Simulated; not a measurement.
# CsPbCl3 (model cell, started as cubic perovskite with Pb in the octahedra): following an unstable mode, part 2 of 3

Wanted: the energy along a soft mode of CsPbCl3 (model cell, started as cubic perovskite with Pb in the octahedra) and the structure at the end.

DFT PBEsol, scalar-relativistic, plane waves, PAW; PAW set soft_1.

So far, highest frequency on the path or at a solved wavevector (cm⁻¹): step 2 (phonons on a q mesh) 263. Also lowest frequency on the path (cm⁻¹): step 2 -48.0.

## (6) Relaxation from the frozen mode

Starting from the lowest point found, all atoms and the cell are let go, so that strain and other modes of the same symmetry can join in.

Contents of input.yaml:

```yaml
crystal:
  lattice:
    - [5.6180085334, 5.6180085334, 0.0]
    - [5.6180085334, 0.0, 5.6180085334]
    - [5.6180085334, 0.0, -5.6180085334]
  atoms:
    - { symbol: Cs, position: [0.0, 0.0, 0.0] }
    - { symbol: Cs, position: [0.0, 0.5, 0.5] }
    - { symbol: Pb, position: [0.5, 0.25, 0.75] }
    - { symbol: Pb, position: [0.5, 0.75, 0.25] }
    - { symbol: Cl, position: [0.5, -0.0533997053, 0.9466002947] }
    - { symbol: Cl, position: [0.5, 0.5533997053, 0.5533997053] }
    - { symbol: Cl, position: [0.0, 0.0, 0.5] }
    - { symbol: Cl, position: [0.0, 0.5, 0.0] }
    - { symbol: Cl, position: [0.5, 0.0533997053, 0.4466002947] }
    - { symbol: Cl, position: [0.5, 0.4466002947, 0.0533997053] }
kpoints:
  mp_grid: { grid: [6, 6, 6] }
hamiltonian:
  xc: pbesol
  pseudopotentials: { kind: paw, paw: { folder: soft_1 }, xc_functional: pbe }
scf:
  occupations: { method: fixed }
output:
  forces: true
  stress: true
  eigenvalues: true
relax:
  adjacent_minimum: "off"
  f_tol: 0.002
  max_steps: 120
  cell: { stress_tol: 0.03 }
```

The run is started by

```bash
$ dft run input.yaml --threads 4 --pin off --max-ram 16384MiB --backend cpu --events-out ev --progress --plain --runs-dir out
```

Numbers of over 12 decimals in the logs are rounded to 6 here.

What it wrote:

```text
[...]
Crystal: 10 atoms, lattice volume = 354.631 Å³
Basis set: ecut = 420 eV, 6879 PW (Γ), exchange–correlation on 108×108×108 points (8 copies of the dense FFT grid, shifted against one another)
Bands: 54, of which v1, the nominal top of the filled ones, is band 44 counted from 1 (43 counted from 0)
Symmetry: 16 space group operations
[...]
k-points: 30 of 216
[...]
SCF iter   1: F=—  HF=-41068.498572 eV  |F-HF|=—  |Δ(HF+E_count)|=         —  Δρ=2.46e-2  dr2=5.06e0  ethr=3.10e-3  ⟨swp⟩=6.2  Hψ=6111  notcnv=0  defer=192
[...]
SCF iter   8: F=-41066.067848 eV  HF=-41066.067848 eV  |F-HF|=1.43e-8  |Δ(HF+E_count)|=   8.87e-8  Δρ=2.09e-6  dr2=2.26e-8  ethr=1.14e-10  ⟨swp⟩=19.9  Hψ=11935  notcnv=0
SCF 1 converged in 8 iterations: F = -41066.067848 eV  dr2 = 2.26e-8
[...]
relax step   1: F+E_penalty+E_count = -41066.06784837 eV  Δ(F+E_penalty+E_count) = +0.000e0 eV  max|allowed force component| = 1.549e-3 eV/Å  Δτ_max = 0.0000 Å  P = -0.483 GPa  Ω = 354.631 Å³  (8 SCF iters, dr2 threshold 1.00e-7 eV, accepted)
Crystal: 10 atoms, lattice volume = 349.384 Å³
Basis set: ecut = 420 eV, 6815 PW (Γ), exchange–correlation on 108×108×108 points (8 copies of the dense FFT grid, shifted against one another)
[...]
iter 1 solved again at ethr=2.24e-6 eV; its pass at ethr=3.10e-3 eV (dr2=1.97e-3 eV) is discarded
[...]
SCF iter   5: F=-41066.094785 eV  HF=-41066.094785 eV  |F-HF|=1.29e-7  |Δ(HF+E_count)|=   1.70e-6  Δρ=5.56e-6  dr2=1.08e-7  ethr=1.14e-9  ⟨swp⟩=16.9  Hψ=10941  notcnv=0
SCF 2 converged in 5 iterations: F = -41066.094785 eV  dr2 = 1.08e-7
[...]
relax step   2: F+E_penalty+E_count = -41066.09478519 eV  Δ(F+E_penalty+E_count) = -2.694e-2 eV  max|allowed force component| = 1.963e-2 eV/Å  Δτ_max = 0.0150 Å  P = -0.184 GPa  Ω = 349.384 Å³  energy of the carried Pulay correction = +2.482e-4 eV  (5 SCF iters, dr2 threshold 1.00e-6 eV, accepted)
Crystal: 10 atoms, lattice volume = 344.771 Å³
Basis set: ecut = 420 eV, 6695 PW (Γ), exchange–correlation on 108×108×108 points (8 copies of the dense FFT grid, shifted against one another)
[...]
SCF iter   6: F=-41066.107902 eV  HF=-41066.107902 eV  |F-HF|=1.13e-8  |Δ(HF+E_count)|=   6.77e-7  Δρ=4.53e-6  dr2=7.50e-8  ethr=3.61e-10  ⟨swp⟩=17.7  Hψ=11013  notcnv=0
SCF 3 converged in 6 iterations: F = -41066.107902 eV  dr2 = 7.50e-8
[...]
relax step   3: F+E_penalty+E_count = -41066.10790156 eV  Δ(F+E_penalty+E_count) = -1.312e-2 eV  max|allowed force component| = 2.657e-2 eV/Å  Δτ_max = 0.0540 Å  P = +0.035 GPa  Ω = 344.771 Å³  energy of the carried Pulay correction = +4.708e-4 eV  (6 SCF iters, dr2 threshold 3.18e-7 eV, accepted)
[...]
relax step   4: F+E_penalty+E_count = -41066.11023551 eV  Δ(F+E_penalty+E_count) = -2.334e-3 eV  max|allowed force component| = 3.784e-6 eV/Å  Δτ_max = 0.0479 Å  P = +0.021 GPa  Ω = 343.772 Å³  energy of the carried Pulay correction = +5.197e-4 eV  (6 SCF iters, dr2 threshold 4.41e-8 eV, accepted)
[...]
relax step   5: F+E_penalty+E_count = -41066.11023963 eV  Δ(F+E_penalty+E_count) = -4.124e-6 eV  max|allowed force component| = 2.020e-5 eV/Å  Δτ_max = 0.0006 Å  P = -0.003 GPa  Ω = 344.101 Å³  energy of the carried Pulay correction = +5.034e-4 eV  (5 SCF iters, dr2 threshold 2.40e-9 eV, accepted)
[...]
SCF iter   4: F=-41066.109794 eV  HF=-41066.109794 eV  |F-HF|=1.38e-10  |Δ(HF+E_count)|=   4.98e-8  Δρ=1.02e-7  dr2=1.28e-11  ethr=1.00e-12  ⟨swp⟩=19.2  Hψ=13581  notcnv=0
SCF 6 converged in 4 iterations: F = -41066.109794 eV  dr2 = 1.28e-11
relax step   6: F+E_penalty+E_count = -41066.10979421 eV  Δ(F+E_penalty+E_count) = +4.454e-4 eV  max|allowed force component| = 4.297e-5 eV/Å  Δτ_max = 0.0000 Å  P = -0.004 GPa  Ω = 344.101 Å³  stress off target by 5.58e-3 GPa  SCF on the basis re-selected at this cell (its energy is not comparable with the rows above)  (4 SCF iters)
basis re-selected at this cell: Δ(F+E_penalty+E_count) = +4.454e-4 eV, ΔP = -0.001 GPa vs the last step (what re-selecting the basis moved, of the pressure what is left beyond the Pulay correction that the steps carried, after the strain that the cell walked since its last selection, with what the two solves' SCF thresholds leave and, on support functions, any second-order correction that the steps lacked; it is no m [...]
SCF converged after 4 iterations
Free energy (F): -41066.109794 eV
[...]
Internal energy: -41066.109794 eV  (E = F + TS)
E sigma→0 (E₀):  -41066.109794 eV
Fermi energy:    3.810945 eV
[...]
--- Forces (eV/Å), atoms counted from 1 ---
  atom   1  Cs    -0.00000000    -0.00000000     0.00000000
  atom   2  Cs     0.00000000     0.00000000    -0.00000000
  atom   3  Pb     0.00000000     0.00000000    -0.00000000
  atom   4  Pb     0.00000000     0.00000000    -0.00000000
  atom   5  Cl    -0.00004297     0.00000000     0.00000000
  atom   6  Cl     0.00004297    -0.00000000    -0.00000000
  atom   7  Cl     0.00000000    -0.00000000     0.00000000
  atom   8  Cl     0.00000000     0.00000000    -0.00000000
  atom   9  Cl     0.00000000     0.00000000     0.00004297
  atom  10  Cl     0.00000000    -0.00000000    -0.00004297
  max |Σ_I F_I| component: 8.67e-19 eV/Å
--- Stress (GPa, compression-positive) ---
       -0.003315      -0.000000       0.000000
       -0.000000      -0.005582       0.000000
        0.000000       0.000000      -0.003315
  P = ⅓ Tr σ = -0.0041 GPa (-0.041 kbar)
--- Band table (eV; the first three rows and the last of 30) ---
  k-point 0: bands = [... 40 lower, 1.8423, 1.8704, 1.8704, 3.8109, 5.8968, 6.1701, 6.1701, 7.6849, ... 6 higher]
  k-point 1: bands = [... 40 lower, 1.8305, 1.8480, 1.9509, 3.4680, 6.2034, 6.3798, 6.4678, 7.8764, ... 6 higher]
  k-point 2: bands = [... 40 lower, 1.7712, 1.7943, 2.0480, 2.8021, 6.8979, 6.9512, 7.1441, 8.2292, ... 6 higher]
  k-point 29: bands = [... 40 lower, 1.7306, 1.8083, 2.4949, 3.0978, 6.5646, 6.5646, 6.8109, 8.7579, ... 6 higher]
--- Relaxed structure (5 steps of the walk, 5 accepted, 1 SCFs on fresh bases) ---
  F+E_penalty+E_count = -41066.10979421 eV   max|allowed force component| = 4.297e-5 eV/Å   (the final SCF, on the basis selected at the relaxed cell)
  cell:  # Å, volume = 344.1009 Å³
    - [5.497775, 5.692222, 0.0]
    - [5.497775, 0.0, 5.497775]
    - [5.497775, 0.0, -5.497775]
  atoms:
    - { symbol: Cs, position: [0, 0, 0] }
    - { symbol: Cs, position: [0, 0.500000, 0.500000] }
    - { symbol: Pb, position: [0.5, 0.25, 0.75] }
    - { symbol: Pb, position: [0.5, 0.75, 0.25] }
    - { symbol: Cl, position: [0.5, -0.063747, 0.936253] }
    - { symbol: Cl, position: [0.5, 0.563747, 0.563747] }
    - { symbol: Cl, position: [0, 0.0, 0.500000] }
    - { symbol: Cl, position: [0, 0.500000, 0.0] }
    - { symbol: Cl, position: [0.5, 0.063747, 0.436253] }
    - { symbol: Cl, position: [0.5, 0.436253, 0.063747] }
```

Run time: 66 s. Hardware: 4 threads of Arm Neoverse V1, shared host; peak memory 1.1 GiB.

The steps of the relaxation:

```csv
step,energy less that of the first step (eV),largest force component (eV/Å),pressure (GPa),volume (Å³)
1,0.0000,0.0015,-0.48,354.63
2,-0.0269,0.0196,-0.18,349.38
3,-0.0401,0.0266,0.03,344.77
4,-0.0424,0.0000,0.02,343.77
5,-0.0424,0.0000,0.00,344.10
6*,-0.0419,0.0000,0.00,344.10
```

Relaxation steps marked * repeat the geometry before them on a plane-wave basis chosen anew for their cell, so energy and pressure can jump there.

The run keeps the 16 symmetry operations that it works with, so distortions that break them were not tested.

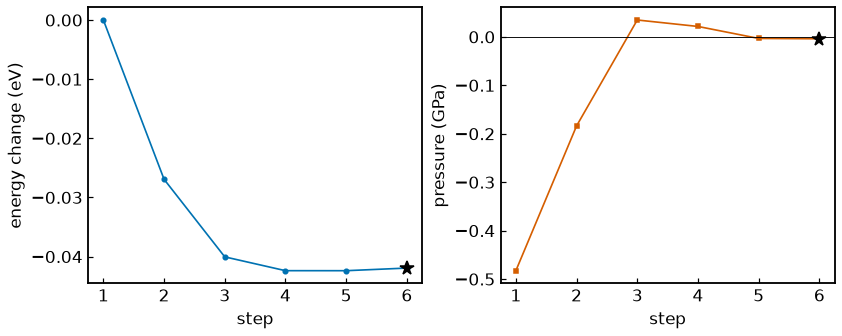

Energy and pressure along the relaxation. Stars mark steps on a basis chosen anew.

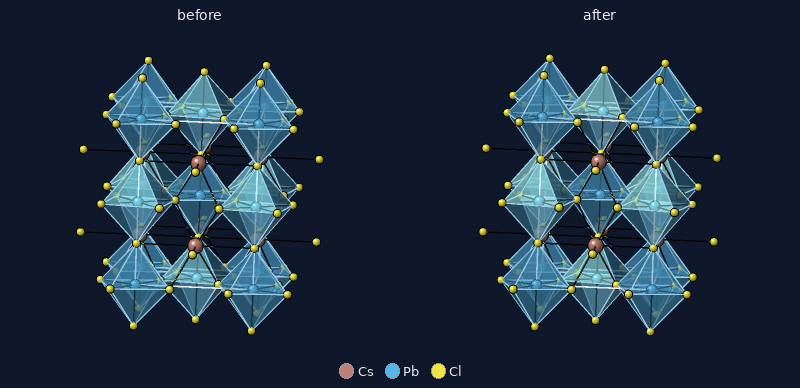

The structure before and after the relaxation, drawn at the same scale.

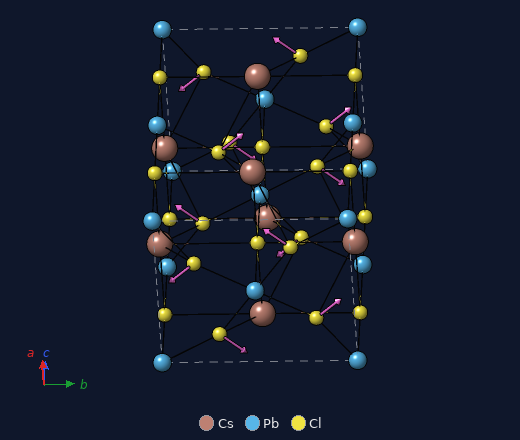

Displacements in the relaxation, exaggerated, measured against the changing cell; the longest in the cell stands for 0.11 Å. Some periodic images of atoms are drawn too.

```csv
"conventional cell, symmetrised",before,after,change
a (Å),7.945,7.775,-2.1 %
b (Å),7.945,7.775,-2.1 %
c (Å),11.236,11.384,+1.3 %
volume (Å³/atom),35.46,34.41,-3.0 %
```

The atoms that moved most (Å, as changes of fractional coordinates times the final cell):

```csv
atom,dx,dy,dz,length
Cl6,0.114,0.000,0.000,0.114
Cl9,0.000,0.000,0.114,0.114
Cl10,0.000,0.000,-0.114,0.114
Cl5,-0.114,0.000,0.000,0.114
```

The relaxed structure:

```cif
data_structure
_symmetry_space_group_name_H-M 'P 1'
_symmetry_Int_Tables_number 1
_cell_length_a 7.9137
_cell_length_b 7.7750
_cell_length_c 7.7750
_cell_angle_alpha 90.000
_cell_angle_beta 60.578
_cell_angle_gamma 60.578
_cell_volume 344.10
loop_
_atom_site_label
_atom_site_type_symbol
_atom_site_fract_x
_atom_site_fract_y
_atom_site_fract_z
_atom_site_occupancy
Cs1 Cs 0.00000 0.00000 0.00000 1
Cs2 Cs 0.00000 0.50000 0.50000 1
Pb3 Pb 0.50000 0.25000 0.75000 1
Pb4 Pb 0.50000 0.75000 0.25000 1
Cl5 Cl 0.50000 0.93625 0.93625 1
Cl6 Cl 0.50000 0.56375 0.56375 1
Cl7 Cl 0.00000 0.00000 0.50000 1
Cl8 Cl 0.00000 0.50000 0.00000 1
Cl9 Cl 0.50000 0.06375 0.43625 1
Cl10 Cl 0.50000 0.43625 0.06375 1
```

Numbers from this step:

| Property | Result |
| --- | --- |
| pressure | -0.004071 GPa |
| gap on the k-mesh | 2.086 eV |
| volume per atom | 34.41 Å³ |

The distorted start has space group I4/mcm; the relaxation ends in I4/mcm.

## (7) The new phase in its own primitive cell

The relaxed structure is symmetrised, reduced to its primitive cell and relaxed tightly, as its phonons need.

input.yaml, the sections that differ from step 6:

```yaml
crystal:
  lattice:
    - [-3.8875140237, 3.8875140237, 5.6922219697]
    - [3.8875140237, -3.8875140237, 5.6922219697]
    - [3.8875140237, 3.8875140237, -5.6922219697]
  atoms:
    - { symbol: Cs, position: [0.75, 0.25, 0.5] }
    - { symbol: Cs, position: [0.25, 0.75, 0.5] }
    - { symbol: Pb, position: [0.0, 0.0, 0.0] }
    - { symbol: Pb, position: [0.5, 0.5, 0.0] }
    - { symbol: Cl, position: [0.8137468842, 0.3137468842, 0.1274937683] }
    - { symbol: Cl, position: [0.1862531158, 0.6862531158, 0.8725062317] }
    - { symbol: Cl, position: [0.25, 0.25, 0.0] }
    - { symbol: Cl, position: [0.75, 0.75, 0.0] }
    - { symbol: Cl, position: [0.3137468842, 0.1862531158, 0.5] }
    - { symbol: Cl, position: [0.6862531158, 0.8137468842, 0.5] }
relax:
  adjacent_minimum: "off"
  f_tol: 0.001
  max_steps: 60
  cell: { stress_tol: 0.01 }
# kpoints, hamiltonian, scf, output: as in step 6
```

What it wrote:

```text
[...]
Crystal: 10 atoms, lattice volume = 344.101 Å³
Basis set: ecut = 420 eV, 6695 PW (Γ), exchange–correlation on 108×108×108 points (8 copies of the dense FFT grid, shifted against one another)
Bands: 54, of which v1, the nominal top of the filled ones, is band 44 counted from 1 (43 counted from 0)
Symmetry: 16 space group operations
[...]
k-points: 30 of 216
[...]
- { symbol: Pb, position: [0.0, 0.0, 0.0] }
    - { symbol: Pb, position: [0.5, 0.5, 0.0] }
    - { symbol: Cl, position: [0.813746884175, 0.313747, 0.12749376835] }
    - { symbol: Cl, position: [0.186253, 0.686253, 0.872506] }
    - { symbol: Cl, position: [0.25, 0.25, 0.0] }
    - { symbol: Cl, position: [0.750000, 0.750000, 0.0] }
    - { symbol: Cl, position: [0.313746884175, 0.186253115825, 0.5] }
    - { symbol: Cl, position: [0.686253115825, 0.813746884175, 0.5] }
[key lines of the parts left out:]
SCF converged after 6 iterations
Free energy (F): -41066.109794 eV
Fermi energy:    3.810945 eV
P = ⅓ Tr σ = -0.0041 GPa (-0.041 kbar)
```

Run time: 25 s. Hardware: 4 threads; peak memory 1 GiB; 1.7 min of CPU time.

Little changed from the start: no atom moved by 0.005 Å and no cell edge by 0.1 %.

Numbers from this step:

```
pressure           : -0.004070 GPa
direct gap on mesh : 2.086 eV
```

The largest force component left is 0.030 meV/Å and the pressure is -0.004 GPa, within the tolerances set. The cell now holds 34.41 Å³/atom.

(Part 2 of 3 ends here.)

[Logs are printed without paths, hosts, clocks, repeated set-up lines and the standing remarks that a program may print on its own settings, such as how far it seeks lower states.]

[Hosts, paths, dates, database ids (printed as entryN), source tags and the programs' standing remarks are cut or masked in the printed files.]
